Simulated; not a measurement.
## Single-point calculation, with input and output: ZrSe$_{2}$

- system: ZrSe$_{2}$ (slab, 3 atoms in the cell)
- method: DFT, PBE, dispersion d3bj, plane waves, PAW, spin-polarised

Figures and captions count atoms from 1; the log counts them from 0 in places.

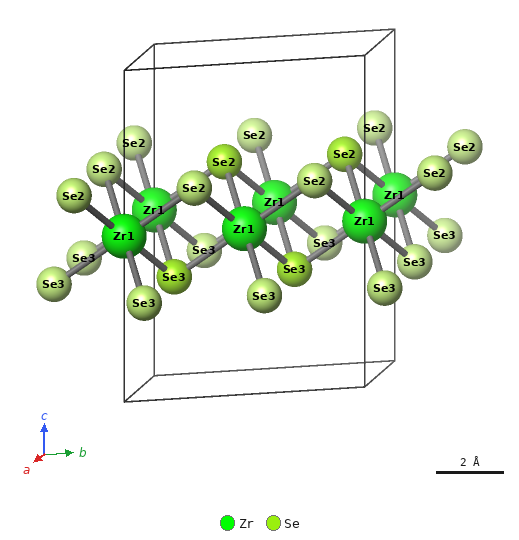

Figure 1. The structure as given in the input (ball-and-stick view of the 1 × 2 repeat of the cell, with the vacuum cut short, seen slightly off an axis; neighbours outside the cell are drawn fainter; atoms are numbered from 1 in the order of the input).

## The input
```yaml
crystal:
  lattice:
    - [3.7545594744, 0.0, 0.0]
    - [-1.8772797372, 3.2515438849, 0.0]
    - [0.0, 0.0, 32.0]
  atoms:
    - { symbol: Zr, position: [0.0, 0.0, 0.5] }
    - { symbol: Se, position: [0.3333333333, 0.6666666667, 0.54980665] }
    - { symbol: Se, position: [0.6666666667, 0.3333333333, 0.45019335] }
  periodic: [true, true, false]
basis:
  ecutwfc: 420
kpoints:
  mp_grid: { grid: [12, 12, 1] }
hamiltonian:
  xc: pbe
  dispersion: d3bj
scf:
  occupations: { method: gaussian, width: 0.02 }
output:
  forces: true
  eigenvalues: true
  stress: true
magnetization:
  spin_polarized: true
```

Hardware: 1 thread of Arm Neoverse V2, 24 GiB of memory available, shared host.

Run as:
```bash
dft run input.yaml --threads 1 --pin off --max-ram 3072MiB --backend cpu --events-out ev --progress --plain --runs-dir out
```

## Log
```
Engine: dft, aarch64-unknown-linux-gnu
Pseudopotentials: kind: paw
Pseudopotential: Zr, paw, valence charge 12, recommended cutoff 420 eV (normal), Zr.paw
Pseudopotential: Se, paw, valence charge 16, recommended cutoff 420 eV (normal), Se.paw
Functional definition: PBE
  parameter kappa = 0.804
  parameter beta = 0.06672455060314922
  exchange = pbe_x(kappa = kappa, mu = beta*pi^2/3)
  correlation = pbe_c(beta = beta)
Crystal: 3 atoms, lattice volume = 390.660 Å³
Basis set: ecut = 420 eV, 7667 PW (Γ), exchange–correlation on 54×54×432 points (8 copies of the dense FFT grid, shifted against one another)
Bands: 27, of which v1, the nominal top of the filled ones, is band 22 counted from 1 (21 counted from 0)
Symmetry: 12 space group operations
Space group: P-3m1 (ITA 164), of the structure as read, at distance tolerance 7.3e-5 Å
k-points: 19 of 144
Non-local potential: Zr, projectors of the file, l = 0: 3, l = 1: 2, l = 2: 2, l = 3: 2
Non-local potential: Se, projectors of the file, l = 0: 2, l = 1: 2, l = 2: 3, l = 3: 1
PAW form: soft (Blöchl's): semilocal exchange-correlation on the pseudo side does not see the compensation charge
PAW one-centre angular grid: Zr, 590 points (default); XC on 64 Gauss nodes
PAW one-centre angular grid: Se, 590 points (default); XC on 64 Gauss nodes
Initial density: superposition of atomic densities (neutral atoms: chi_scale 0, normalization atom)
Initial wavefunctions: pseudopotential atomic-orbital guess
Functional: x = pbe(κ = 0.804, μ = 0.2195149727645171), c = pbe(β = 0.06672455060314922)
SCF iter   1: F=—  HF=-15127.362888 eV  |F-HF|=—  |Δ(HF+E_count)|=         —  Δρ=8.53e-3 (↑8.53e-3 ↓8.53e-3)  dr2=1.74e0  dr2_m=0.00e0  M=0.000 μB ∫|m|=0.000 μB  β_m=0.30  ethr=3.10e-3  ⟨swp⟩=13.0  Hψ=3158  notcnv=0
preconditioner: auto → Resta (q_TF=auto, 1.896 Å⁻¹)  ε∞=1.8  [insulator: Δε(μ)=0.972 eV  Ē_g=8.381 eV  σ=0.020 eV  W_gap=1.00  n_scr=18 (ndim 8)  ℏωp=7.5 eV  f_vac=0.776  D(μ)=0.00/eV (n_scr^D=0)  ε∞_Penn≈1.8  vacuum switching on, ρ_ref=5.1e-3 e/Å³]
spin=Collinear: Resta preconditioning applied to the charge; magnetization (m = ρ↑ − ρ↓) channel mixes plain (no charge-response kernel on spin).
SCF iter   2: F=—  HF=-15125.011517 eV  |F-HF|=—  |Δ(HF+E_count)|=    2.35e0  Δρ=9.67e-3 (↑9.67e-3 ↓8.16e-3)  dr2=1.21e0  dr2_m=2.17e-1  M=1.903 μB ∫|m|=1.933 μB  ethr=3.10e-3  ⟨swp⟩=3.2  Hψ=968  notcnv=0  defer=19
Mixer restart at iter 2: flushing history
SCF iter   3: F=—  HF=-15126.728914 eV  |F-HF|=—  |Δ(HF+E_count)|=         —  Δρ=9.04e-3 (↑8.91e-3 ↓9.04e-3)  dr2=4.70e-1  dr2_m=2.09e-1  M=0.007 μB ∫|m|=0.117 μB  β_m=0.30  ethr=2.75e-3  ⟨swp⟩=5.4  Hψ=2511  notcnv=0  defer=19
Mixer restart at iter 3: flushing history
SCF iter   4: F=—  HF=-15126.894347 eV  |F-HF|=—  |Δ(HF+E_count)|=         —  Δρ=3.15e-3 (↑3.15e-3 ↓3.15e-3)  dr2=1.54e-1  dr2_m=0.00e0  M=0.000 μB ∫|m|=0.000 μB  β_m=0.30  ethr=1.07e-3  ⟨swp⟩=10.1  Hψ=2119  notcnv=0  defer=12
SCF iter   5: F=—  HF=-15126.876160 eV  |F-HF|=—  |Δ(HF+E_count)|=   1.82e-2  Δρ=2.25e-3 (↑2.25e-3 ↓2.25e-3)  dr2=6.92e-2  dr2_m=0.00e0  M=0.000 μB ∫|m|=0.000 μB  β_m=0.61  ethr=3.49e-4  ⟨swp⟩=2.5  Hψ=879  notcnv=0  defer=19
SCF iter   6: F=—  HF=-15126.871734 eV  |F-HF|=—  |Δ(HF+E_count)|=   4.43e-3  Δρ=3.23e-4 (↑3.23e-4 ↓3.23e-4)  dr2=3.08e-3  dr2_m=0.00e0  M=0.000 μB ∫|m|=0.000 μB  β_m=0.68  ethr=1.57e-4  ⟨swp⟩=3.2  Hψ=905  notcnv=0  defer=19
SCF iter   7: F=—  HF=-15126.872330 eV  |F-HF|=—  |Δ(HF+E_count)|=   5.95e-4  Δρ=2.76e-4 (↑2.76e-4 ↓2.76e-4)  dr2=4.14e-3  dr2_m=0.00e0  M=0.000 μB ∫|m|=0.000 μB  β_m=0.68  ethr=7.00e-6  ⟨swp⟩=3.5  Hψ=1045  notcnv=0  defer=19
SCF iter   8: F=—  HF=-15126.871720 eV  |F-HF|=—  |Δ(HF+E_count)|=   6.10e-4  Δρ=4.54e-5 (↑4.54e-5 ↓4.54e-5)  dr2=4.41e-5  dr2_m=0.00e0  M=0.000 μB ∫|m|=0.000 μB  β_m=0.77  ethr=7.00e-6  ⟨swp⟩=2.4  Hψ=726  notcnv=0  defer=19
SCF iter   9: F=—  HF=-15126.871804 eV  |F-HF|=—  |Δ(HF+E_count)|=   8.38e-5  Δρ=1.76e-5 (↑1.76e-5 ↓1.76e-5)  dr2=6.61e-6  dr2_m=0.00e0  M=0.000 μB ∫|m|=0.000 μB  β_m=0.66  ethr=1.00e-7  ⟨swp⟩=3.4  Hψ=1071  notcnv=0  defer=19
SCF iter  10: F=—  HF=-15126.871801 eV  |F-HF|=—  |Δ(HF+E_count)|=   2.57e-6  Δρ=6.99e-6 (↑6.99e-6 ↓6.99e-6)  dr2=8.63e-7  dr2_m=0.00e0  M=0.000 μB ∫|m|=0.000 μB  β_m=0.82  ethr=1.50e-8  ⟨swp⟩=3.0  Hψ=1030  notcnv=0  defer=19
iter 11 met the thresholds in force, and the SCF goes on: an eigenvalue changes by 0.80 meV, over its tolerance of 0.50 meV (output.eigenvalues, Limitations)
SCF iter  11: F=-15126.871801 eV  HF=-15126.871801 eV  |F-HF|=1.11e-8  |Δ(HF+E_count)|=   9.44e-8  Δρ=1.03e-6 (↑1.03e-6 ↓1.03e-6)  dr2=2.36e-8  dr2_m=0.00e0  M=0.000 μB ∫|m|=0.000 μB  β_m=0.81  ethr=2.27e-10  ⟨swp⟩=13.3  Hψ=2896  notcnv=0
SCF iter  12: F=-15126.871801 eV  HF=-15126.871801 eV  |F-HF|=8.15e-10  |Δ(HF+E_count)|=   2.19e-9  Δρ=1.36e-7 (↑1.36e-7 ↓1.36e-7)  dr2=2.20e-10  dr2_m=0.00e0  M=0.000 μB ∫|m|=0.000 μB  ethr=5.37e-11  ⟨swp⟩=2.3  Hψ=1731  notcnv=0
SCF 1 converged in 12 iterations: F = -15126.871801 eV  dr2 = 2.20e-10
  greatest PAW one-centre occupation: 1.000 electrons in one spin orbital (limit 2), on the Se atom at site 2 (counted from 0), in its partial waves of l = 2
```

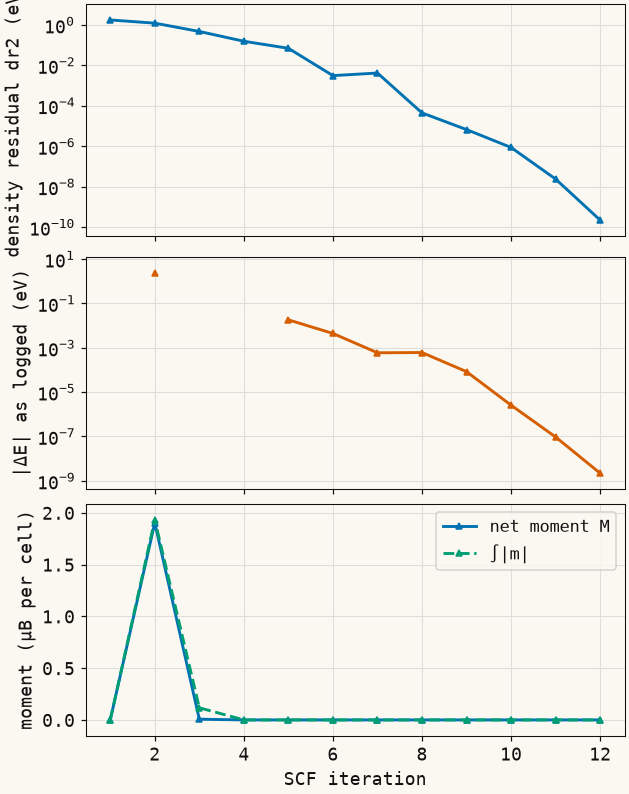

Figure 2. Convergence of the self-consistent field: density residual dr2, size of the energy change and magnetic moment against the SCF iteration. The residual falls almost steadily, with no more than small rises. The net moment starts and ends at 0.0 μB per cell, with excursions between 0.0 and 1.9 on the way, and ∫|m| falls to zero.

```
SCF converged after 12 iterations
an eigenvalue changed by more than its tolerance at an iteration that met the thresholds in force, so the SCF went on 1 time: the last check found none over its tolerance
Magnetization: 0.0000 μB (22.0000 up, 22.0000 down)
Absolute magnetization: 0.0000 μB (∫|ρ↑−ρ↓|)
Spin contamination: 0.0000 ħ² per cell (⟨S²⟩ above its minimum at these occupations)
Per-site moments (μB) at R_I (Å): [(0.0, 1.1098584333571822), (0.0, 1.1098584333571822), (0.0, 1.1098584333571824)]
Free energy (F): -15126.871801 eV
Harris-Foulkes:  -15126.871801 eV  (|F-HF|=8.15e-10)
Internal energy: -15126.871801 eV  (E = F + TS)
E sigma→0 (E₀):  -15126.871801 eV
Fermi energy:    -5.330261 eV
--- Per-component energies (eV) ---
  E_band       = -1522.245386
  E_kinetic    = 570.189618
  E_local      = -96557.686468  (includes V_loc(G=0)·N_el)
  E_nonlocal   = -1114.138577
  E_hartree    = 47804.067790
  E_xc         = -371.089340
  E_vxc        = -388.474054  (∫ρ·V_xc dr)
  E_paw        = -6775.244158  (= ΣΔE_a)
  E_vpaw       = 359.729278  (= ΣTr[D̂ρ^β])
  E_aug_tail   = -0.001163  (compensation charges beyond the density's cutoff)
  E_ewald      = 41317.849008
  E_disp       = -0.818511  (pairwise vdW)
  E_smearing   = -0.000000  (= −TS)
  E_closure    = -0.000000  (closes the sum)
  Σ components = -15126.871801   (vs F -15126.871801, Δ=0.00e0)
--- Forces (eV/Å), atoms counted from 1 ---
  atom   1  Zr     0.00000000     0.00000000     0.00000000
  atom   2  Se     0.00000000    -0.00000000     0.00004944
  atom   3  Se     0.00000000     0.00000000    -0.00004944
  max |Σ_I F_I| component: 1.36e-20 eV/Å
--- 2D stress c σ (N/m, compression-positive) ---
       -0.000783       0.000000       0.000000
        0.000000      -0.000783       0.000000
        0.000000       0.000000       0.000000
  P = ½ c Tr σ = -0.0008 N/m
--- Band table (eV; the first three rows and the last of 38) ---
  k-point 0 ↑: bands = ["-54.9600", "-52.3839", "-52.3839", "-52.3837", "-52.3837", "-52.3772", "-52.3772", "-52.3770", "-52.3770", "-52.3763", "-52.3762", "-33.0074", "-32.8922", "-32.8922", "-18.5618", "-17.6781", "-9.6847", "-8.0265", "-8.0265", "-6.7691", "-5.5199", "-5.5199", "-4.4183", "-4.4183", "-3.9000", "-1.0429", "-1.0429"]
  k-point 1 ↑: bands = ["-54.9592", "-52.3839", "-52.3837", "-52.3837", "-52.3837", "-52.3772", "-52.3772", "-52.3770", "-52.3769", "-52.3763", "-52.3762", "-33.0041", "-32.9059", "-32.8952", "-18.4987", "-17.6744", "-9.5946", "-8.2529", "-7.9925", "-6.5655", "-6.1201", "-5.7849", "-4.3503", "-4.1302", "-3.7305", "-1.4914", "-1.0936"]
  k-point 2 ↑: bands = ["-54.9571", "-52.3838", "-52.3838", "-52.3836", "-52.3832", "-52.3772", "-52.3771", "-52.3770", "-52.3769", "-52.3762", "-52.3761", "-32.9953", "-32.9430", "-32.9032", "-18.3224", "-17.6628", "-9.3465", "-8.6272", "-7.9153", "-7.1640", "-6.3268", "-6.2001", "-4.4860", "-3.6606", "-3.3948", "-1.9329", "-1.1612"]
  k-point 18 ↓: bands = ["-54.9470", "-52.3838", "-52.3836", "-52.3836", "-52.3806", "-52.3769", "-52.3769", "-52.3769", "-52.3767", "-52.3758", "-52.3758", "-33.0296", "-33.0296", "-32.9523", "-17.4766", "-17.4766", "-9.0494", "-9.0494", "-9.0218", "-7.7234", "-7.7234", "-7.5808", "-3.6162", "-3.1120", "-3.1120", "-1.0950", "-1.0950"]
```

## Results in brief

```csv
quantity,value
outcome,converged
electrons treated,44
free energy,−15126.8718 eV
Fermi energy,−5.330 eV
gap on the k-point mesh,0.38 eV
net moment of the cell,0.00 μB
integrated absolute moment,0.00 μB
largest force (length of the vector),under 0.001 eV/Å
wall time,18 s
peak memory,0.75 GiB
```

## Notes

Settings chosen away from the usual ones: magnetization set to {"spin_polarized": true}. The program warns: spin is on but no starting moments are given.
